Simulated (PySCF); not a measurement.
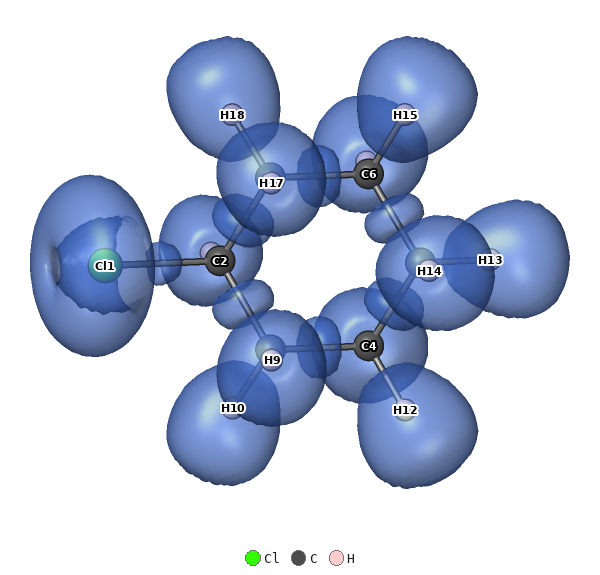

Figure. C$_{6}$H$_{11}$Cl (SMILES ClC1CCCCC1). Isosurface of the ELF at 0.8 (blue), seen across its widest extent. Core shells and regions of very low density are left out.

Geometry: PBE0-D3(BJ)/def2-SVP.

Level of theory: PySCF, wB97X-D/pcSseg-1, SCF density, in a chloroform solvent model, non-relativistic.

| atom | x (Å) | y (Å) | z (Å) |
| --- | --- | --- | --- |
| Cl | 2.7499 | -1.4669 | -0.1848 |
| C | 1.1674 | -0.6557 | -0.4734 |
| C | 1.2225 | 0.7843 | 0.0071 |
| C | -0.1232 | 1.4736 | -0.2069 |
| C | -1.2579 | 0.7027 | 0.4592 |
| C | -1.2932 | -0.7458 | -0.0161 |
| C | 0.0512 | -1.4375 | 0.1978 |
| H | 1.0300 | -0.6768 | -1.5664 |
| H | 1.4791 | 0.7820 | 1.0807 |
| H | 2.0314 | 1.3199 | -0.5129 |
| H | -0.3239 | 1.5541 | -1.2907 |
| H | -0.0769 | 2.5059 | 0.1752 |
| H | -2.2239 | 1.1952 | 0.2635 |
| H | -1.1145 | 0.7212 | 1.5547 |
| H | -2.0865 | -1.3070 | 0.5031 |
| H | -1.5498 | -0.7711 | -1.0907 |
| H | 0.2748 | -1.5034 | 1.2768 |
| H | 0.0347 | -2.4684 | -0.1879 |

Q: Identify the bonds, lone pairs and shells in this picture.

A: At this value the surface marks out six regions between bonded C–C atoms (shared pairs), one region between bonded C–Cl atoms (shared pairs), eleven regions around hydrogen nuclei and one ring or bowl of non-bonding electrons around Cl.

Values along some short contacts:
C–C (1.52 Å): the ELF peaks at about 0.95 between the atoms; a covalent bond. C–Cl (1.80 Å): the ELF peaks at about 0.90 between the atoms, as expected for localised, covalent bonding.

Timing: the wB97X-D/pcSseg-1 NMR shielding run behind this (18 atoms in its input) took 36 s (wall time) on one thread of Arm Neoverse V2, with a peak memory of 1.1 GiB. The host was shared with other jobs.
